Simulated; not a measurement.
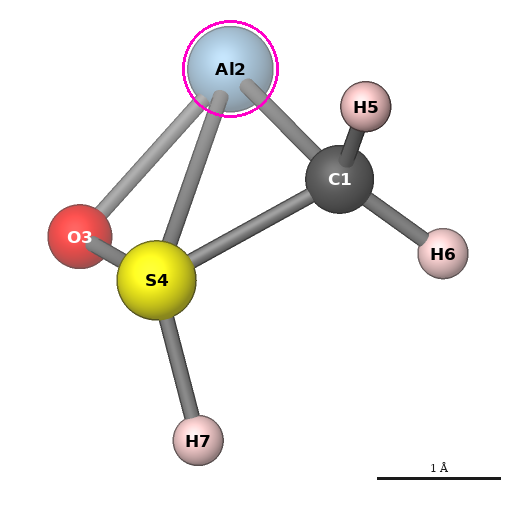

Orthographic view. Distant atoms are faded towards the background colour. The computed structure is the end point of a PBE0-D4/def2-TZVP optimisation. No frequency run is at hand to confirm it as a minimum.

Which atoms are bonded to the circled atom?

Answer. The circled atom is Al2; it is bonded to C1, O3, S4.

Which atom is nearest the viewer?

Answer. H5, 1.3 Å in front of the mean position.

Which atom is farthest from the viewer?

Answer. Al2, 1.5 Å behind the mean position.

Of O3 and S4, which is nearer the viewer?

Answer. S4; the bond to O3 points away from the viewer, so it looks shorter than its 1.56 Å.

Timing: the PBE0-D4/def2-TZVP run behind this (7 atoms in its input) took 41 s on 2 threads of Arm Neoverse V2. The host was shared, and the program was a development build.
